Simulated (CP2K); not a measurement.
Single-point calculation, with input and output: Al₃GaN₄

The run: single-point calculation of Al₃GaN₄ (P-4m2, 8 atoms in the cell). Method and program: DFT, PBE, Gaussian and plane waves, basis DZVP-MOLOPT-SR-GTH, GTH potentials (CP2K 2026.2).

The structure was built on a prototype by a generator; it need not be a known phase. The geometry comes from this level: r2SCAN (a point of a series of volumes). It belongs to a series of runs on one base structure; here: volume +12%.

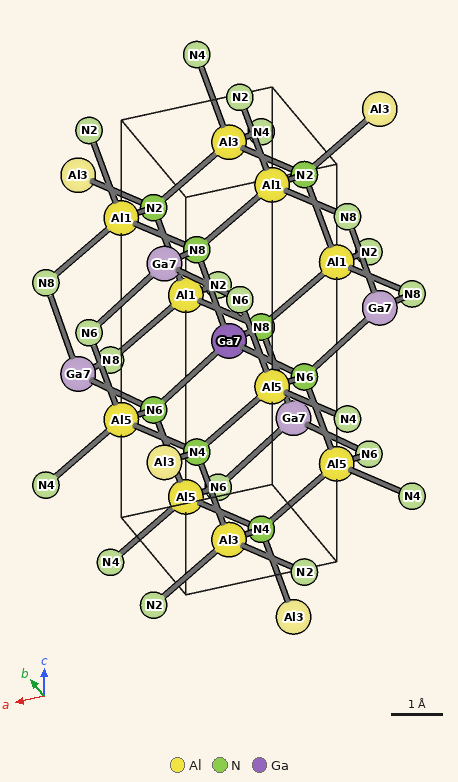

**Figure 1.** The structure (ball-and-stick view of the cell of the calculation, seen at an oblique angle; neighbours outside the cell are drawn fainter; atoms are numbered from 1 in the order of the input). An atom can appear more than once, as a periodic image. Near neighbours in the periodic cell (some may lie outside the picture): Al has 4 N at 1.96 to 1.97 Å; N has 4 Al at 1.97 Å; N has 2 Al at 1.96 Å and 2 Ga at 2.02 Å; Ga has 4 N at 2.02 Å.

Key numbers:

```tsv
quantity	value
outcome	converged
space group (tolerance 0.01 Å)	P-4m2 (115)
free energy	−3290.5730 eV
pressure	−13.33 GPa
largest force (length of the vector)	0.177 eV/Å
hardware	2 threads of Arm Neoverse V2, 24 GiB of memory available, shared host
wall time	18 s (CPU time 30 s)
peak memory	0.43 GiB
```

Remarks:

The cell is under a tension of 13.3 GPa at this level, so it is not at its equilibrium volume.

Input file:
```
&GLOBAL
 PROJECT run
 RUN_TYPE ENERGY_FORCE
 PRINT_LEVEL LOW
&END GLOBAL
&FORCE_EVAL
 METHOD QS
 STRESS_TENSOR ANALYTICAL
 &DFT
  BASIS_SET_FILE_NAME BASIS_MOLOPT
  POTENTIAL_FILE_NAME GTH_POTENTIALS
  &QS
   EXTRAPOLATION USE_GUESS
  &END QS
  &MGRID
   CUTOFF 500
   REL_CUTOFF 50
  &END MGRID
  &XC
   &XC_FUNCTIONAL PBE
   &END XC_FUNCTIONAL
  &END XC
  &KPOINTS
   SCHEME MONKHORST-PACK 5 5 3
   SYMMETRY F
   FULL_GRID F
  &END KPOINTS
  &SCF
   ADDED_MOS 14
   EPS_SCF 1e-6
   MAX_SCF 80
   &DIAGONALIZATION
   &END DIAGONALIZATION
   &MIXING
    METHOD BROYDEN_MIXING
    ALPHA 0.3
   &END MIXING
   &SMEAR
    METHOD FERMI_DIRAC
    ELECTRONIC_TEMPERATURE [K] 232
   &END SMEAR
   &PRINT
    &ITERATION_INFO
    &END ITERATION_INFO
   &END PRINT
  &END SCF
 &END DFT
 &SUBSYS
  &CELL
   A 3.23481040 0.00000000 0.00000000
   B 0.00000000 3.23481040 0.00000000
   C -0.00000000 0.00000000 9.12723046
  &END CELL
  &COORD
   SCALED
   Al 0.00000000 -0.00000000 0.75377279
   N 0.00000000 0.50000000 0.87677309
   Al 0.50000000 0.50000000 -0.00000000
   N 0.50000000 -0.00000000 0.12322691
   Al -0.00000000 -0.00000000 0.24622721
   N -0.00000000 0.50000000 0.36779586
   Ga 0.50000000 0.50000000 0.50000000
   N 0.50000000 -0.00000000 0.63220414
  &END COORD
  &KIND Al
   BASIS_SET DZVP-MOLOPT-SR-GTH
   POTENTIAL GTH-PBE
  &END KIND
  &KIND N
   BASIS_SET DZVP-MOLOPT-SR-GTH
   POTENTIAL GTH-PBE
  &END KIND
  &KIND Ga
   BASIS_SET DZVP-MOLOPT-SR-GTH
   POTENTIAL GTH-PBE
  &END KIND
 &END SUBSYS
 &PRINT
  &STRESS_TENSOR
  &END STRESS_TENSOR
  &FORCES
  &END FORCES
 &END PRINT
&END FORCE_EVAL
```

Launched with:
```bash
cp2k.psmp -i run.inp
```

Output:
```
1azumo

 CP2K| version string:                                       CP2K version 2026.2
 CP2K|            -lib tblite libvori libbqb
 CP2K| Input file name                                                   run.inp

 GLOBAL| Force Environment number                                              1
 GLOBAL| Cholesky decomposition library                                ScaLAPACK
 GLOBAL| Direct generalized diagonalization requested                          F
 GLOBAL| Matrix multiplication library                                 ScaLAPACK

 GENERATE|  Preliminary Number of Bonds generated:                             0
 GENERATE|  Achieved consistency in connectivity generation.

 *******************************************************************************
 *******************************************************************************
 **                                                                           **
 **     #####                         ##              ##                      **
 **    ##   ##            ##          ##              ##                      **
 **   ##     ##                       ##            ######                    **
 **   ##     ##  ##   ##  ##   #####  ##  ##   ####   ##    #####    #####    **
 **   ##     ##  ##   ##  ##  ##      ## ##   ##      ##   ##   ##  ##   ##   **
 **   ##  ## ##  ##   ##  ##  ##      ####     ###    ##   ######   ######    **
 **    ##  ###   ##   ##  ##  ##      ## ##      ##   ##   ##       ##        **
 **     #######   #####   ##   #####  ##  ##  ####    ##    #####   ##        **
 **           ##                                                    ##        **
 **                                                                           **
 **                                                ... make the atoms dance   **
 **                                                                           **
 **                      J. Chem. Phys. 152, 194103 (2020)                    **
 **                                                                           **
 *******************************************************************************

 TOTAL NUMBERS AND MAXIMUM NUMBERS

  Total number of            - Atomic kinds:                                   3
                             - Atoms:                                          8
                             - Shell sets:                                     8
                             - Shells:                                        42
                             - Primitive Cartesian functions:                 38
                             - Cartesian basis functions:                    128
                             - Spherical basis functions:                    116

  Maximum angular momentum of- Orbital basis functions:                        3
                             - Local part of the GTH pseudopotential:          2
                             - Non-local part of the GTH pseudopotential:      4

 SCF PARAMETERS         Density guess:                                    ATOMIC
                        --------------------------------------------------------
                        max_scf:                                              80
                        max_scf_history:                                       0
                        max_diis:                                              4
                        --------------------------------------------------------
                        eps_scf:                                        1.00E-06
                        eps_scf_history:                                0.00E+00
                        eps_diis:                                       1.00E-01
                        eps_eigval:                                     1.00E-05
                        --------------------------------------------------------
                        level_shift [a.u.]:                             0.000000
                        added MOs                                        14    0
                        --------------------------------------------------------
                        Mixing method:                            BROYDEN_MIXING
                                                charge density mixing in g-space
                        --------------------------------------------------------
                        Smear method:                                FERMI_DIRAC
                        Electronic temperature [K]:                        232.0
                        Electronic temperature [a.u.]:                  7.35E-04
                        Accuracy threshold:                             1.00E-10
                        --------------------------------------------------------
                        No outer SCF

 Extrapolation method: initial_guess

 Number of electrons:                                                         42
 Number of occupied orbitals:                                                 21
 Number of molecular orbitals:                                                35

 Number of orbital functions:                                                116
 Number of independent orbital functions:                                    116

 SCF WAVEFUNCTION OPTIMIZATION

  ------------------------------------------------------------------------------
     1 NoMix/Diag. 0.30E+00    0.9     1.74981454      -121.1716005345 -1.21E+02
     2 Broy./Diag. 0.30E+00    1.1     0.28273340      -115.7780401752  5.39E+00
     3 Broy./Diag. 0.30E+00    1.1     0.08380090      -120.2991999628 -4.52E+00
     4 Broy./Diag. 0.30E+00    1.1     0.01944062      -120.9930841304 -6.94E-01
     5 Broy./Diag. 0.30E+00    1.1     0.00492701      -120.9118449998  8.12E-02
     6 Broy./Diag. 0.30E+00    1.1     0.00196232      -120.9255504658 -1.37E-02
     7 Broy./Diag. 0.30E+00    1.1     0.00126782      -120.9257634243 -2.13E-04
     8 Broy./Diag. 0.30E+00    1.1     0.00023323      -120.9241254477  1.64E-03
     9 Broy./Diag. 0.30E+00    1.1     0.00010042      -120.9256954717 -1.57E-03
    10 Broy./Diag. 0.30E+00    1.1     0.00004914      -120.9262699063 -5.74E-04
    11 Broy./Diag. 0.30E+00    1.1     0.00001464      -120.9262500126  1.99E-05
    12 Broy./Diag. 0.30E+00    1.1     0.00000289      -120.9263109217 -6.09E-05
    13 Broy./Diag. 0.30E+00    1.1     0.00000043      -120.9263304332 -1.95E-05

  *** SCF run converged in    13 steps ***

  Electronic density on regular grids:        -41.9999999995        0.0000000005
  Core density on regular grids:               41.9999999958       -0.0000000042
  Total charge density on r-space grids:       -0.0000000037
  Total charge density g-space grids:          -0.0000000037

  Overlap energy of the core charge distribution:               0.00000000126018
  Self energy of the core charge distribution:               -213.62208084456819
  Core Hamiltonian energy:                                     61.84410536539840
  Hartree energy:                                              53.77730623995500
  Exchange-correlation energy:                                -22.92566119526629
  Electronic entropic energy:                                  -0.00000000000000
  Fermi energy:                                                 0.20523674196709

  Total energy:                                              -120.92633043322090
  Total energy (extrapolated to T->0):                       -120.92633043322090

 ENERGY| Total FORCE_EVAL ( QS ) energy [hartree]           -120.926329422666697

 FORCES| Atomic forces [hartree/bohr]
 FORCES|   Atom     x               y               z               |f|
 FORCES|      1  1.80547929E-12  1.58598780E-12 -2.41019087E-05   2.41019087E-05
 FORCES|      2  7.44406430E-11  1.51769318E-13  2.65075531E-04   2.65075531E-04
 FORCES|      3 -2.42674834E-12 -2.43208869E-12 -2.43936203E-08   2.43936206E-08
 FORCES|      4  1.53122248E-13  7.44343090E-11 -2.65075116E-04   2.65075116E-04
 FORCES|      5  1.58443627E-12  1.80773648E-12  2.40693654E-05   2.40693654E-05
 FORCES|      6  9.98682191E-11  2.06760500E-14 -3.44893750E-03   3.44893750E-03
 FORCES|      7 -4.68624936E-12 -4.69691250E-12  2.49801185E-08   2.49801193E-08
 FORCES|      8  2.19676393E-14  9.98680165E-11  3.44897008E-03   3.44897008E-03
 FORCES| Sum     1.70760870E-10  1.70739494E-10  1.03705605E-09
 FORCES| Total atomic force                                       1.06479881E-09

 STRESS| Analytical stress tensor [bar]
 STRESS|                        x                   y                   z
 STRESS|      x       -1.33309500873E+05   1.31906184877E-06  -6.32966762490E-05
 STRESS|      y        1.31906184877E-06  -1.33309551604E+05   6.33580646253E-05
 STRESS|      z       -6.32966762490E-05   6.33580646253E-05  -1.33221550379E+05
 STRESS| 1/3 Trace                                            -1.33280200952E+05
 STRESS| Determinant                                          -2.36753742852E+15

 STRESS| Eigenvectors and eigenvalues of the analytical stress tensor [bar]
 STRESS|                        1                   2                   3
 STRESS| Eigenvalues  -1.33309551604E+05  -1.33309500873E+05  -1.33221550379E+05
 STRESS|      x          -0.000026001064      0.999999999662     -0.000000719685
 STRESS|      y           0.999999999662      0.000026001065      0.000000719968
 STRESS|      z          -0.000000719987      0.000000719667      0.999999999999
```

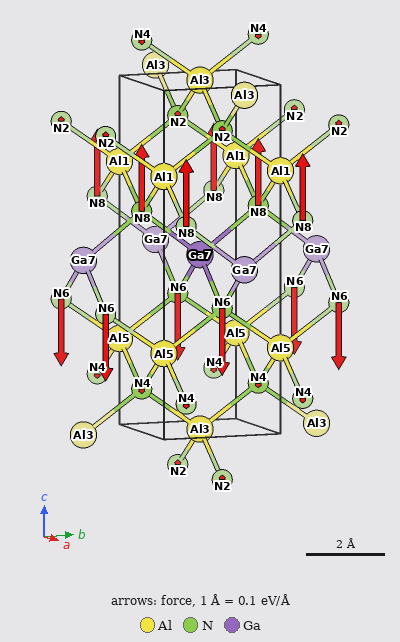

**Figure 2.** Forces on the atoms as red arrows (ball-and-stick view of the cell of the calculation, seen slightly off an axis; neighbours outside the cell are drawn fainter; atoms are numbered from 1 in the order of the input); the smallest are left out. The largest act on N6, N8 (0.18 eV/Å). The geometry is not a stationary point of this energy.
